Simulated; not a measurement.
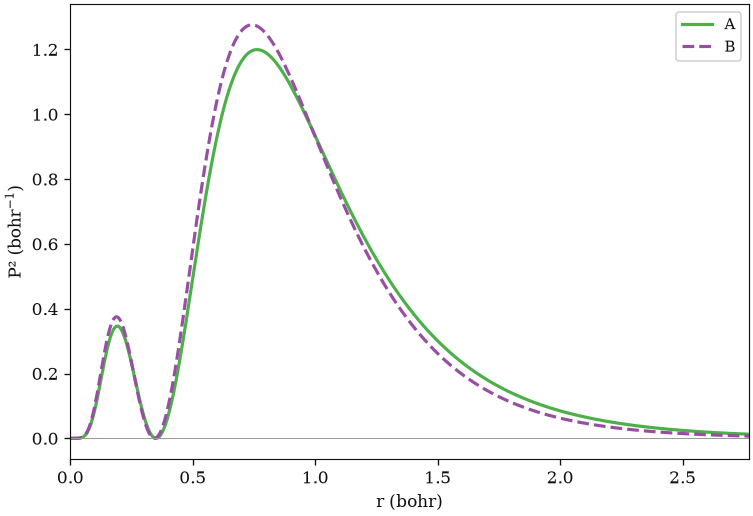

Two nuclei with the same 103 electrons, [Rn] 5f14 7s2 7p1, were computed: Lr; Rf⁺. The calculation used the in-house radial solver at this level: scalar-relativistic Kohn-Sham, PBE, spin-unpolarised, spherical densities, finite nucleus.

The plot shows P² of the 5f orbital in both runs (large components where relativistic).

> Which curve belongs to which run?

A is Lr (⟨r⟩ = 0.990 bohr, eigenvalue −14.4 eV); B is Rf⁺ (⟨r⟩ = 0.936 bohr, eigenvalue −29.4 eV). The larger nuclear charge pulls the orbital in.

Run times: of two timed runs behind this, the shorter took 0.23 s of wall time and the longer 0.27 s, on one thread (processor not recorded).
